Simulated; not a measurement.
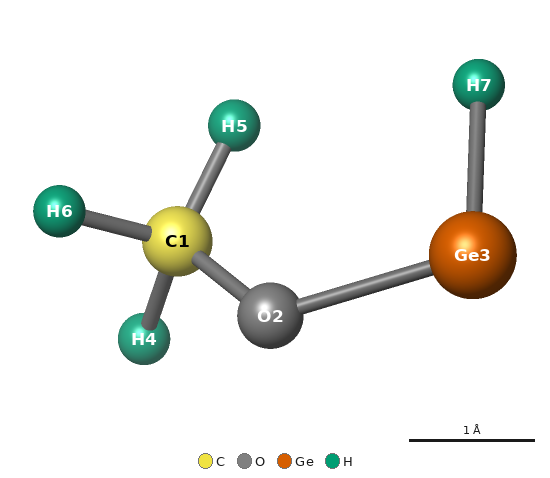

Source: calculation with the program.

The atoms are numbered. Geometry: moved along internal coordinates away from the minimum.

Which atoms are bonded, and how long are the bonds?

```json
{"bond": "C1–O2", "length (Å)": "1.238"}
{"bond": "C1–H4", "length (Å)": "1.313"}
{"bond": "C1–H5", "length (Å)": "1.096"}
{"bond": "C1–H6", "length (Å)": "1.094"}
{"bond": "O2–Ge3", "length (Å)": "1.774"}
{"bond": "Ge3–H7", "length (Å)": "1.619"}
```

Run time: the PBE-D4/def2-TZVPP run behind this (7 atoms in its input) took 0.9 s (wall time) on 4 threads (processor not recorded). The program was a development build.
